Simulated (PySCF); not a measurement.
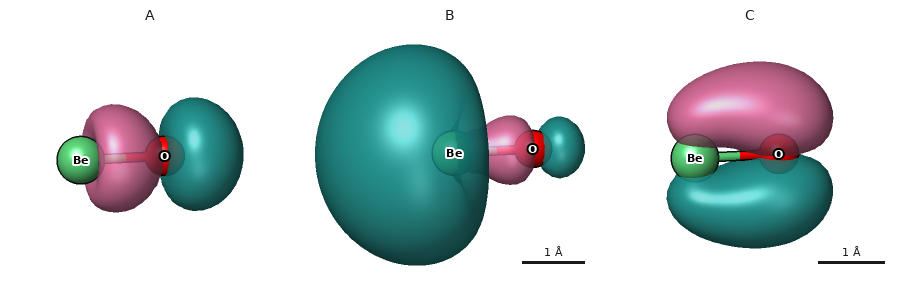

Figure 1: BeO. Three frontier orbitals, each drawn at the value that holds 80 % of its norm (teal and pink are the two phases), in no order; of a degenerate pair one member is drawn.

Level of theory: PBE0/x2c-TZVPPall, spin-free X2C-1e, Gaussian nucleus, at a bond length of 1.327 Å in PySCF.

Label each orbital by symmetry, say whether it is occupied, and order them by energy.

Orbital A: σ, occupied, −8.34 eV; mainly on O (80 %).
Orbital C: π, occupied, −7.34 eV; mainly on O (75 %).
Orbital B: σ, empty, −3.97 eV; mainly on Be (95 %).
